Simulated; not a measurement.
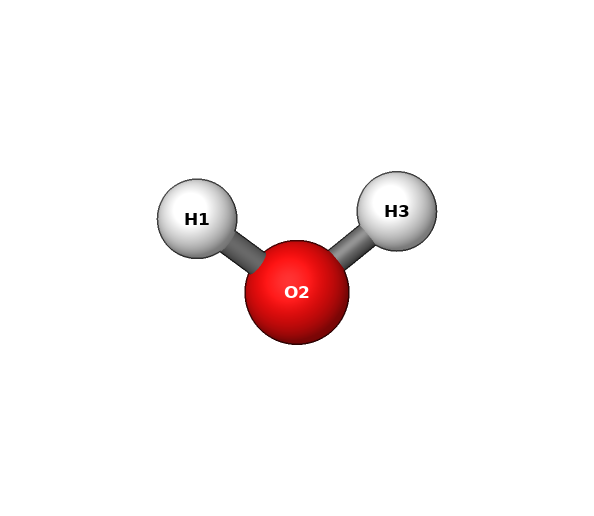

The questions are on Mulliken charges. The geometry was computed by an optimisation with PBE0-D4/def2-TZVP. Level of theory: RKS PBE0-D4/def2-TZVP.

Give the Mulliken charges atom by atom.

| atom | value (e) |
| --- | --- |
| H1 | 0.32 |
| O2 | −0.65 |
| H3 | 0.32 |

Mulliken values depend strongly on the basis set and can even reverse the polarity of a bond.

Time and hardware: the PBE0-D4/def2-TZVP vibrational analysis behind this (3 atoms in its input) took 0.6 s on 4 threads (processor not recorded). The program was a development build.
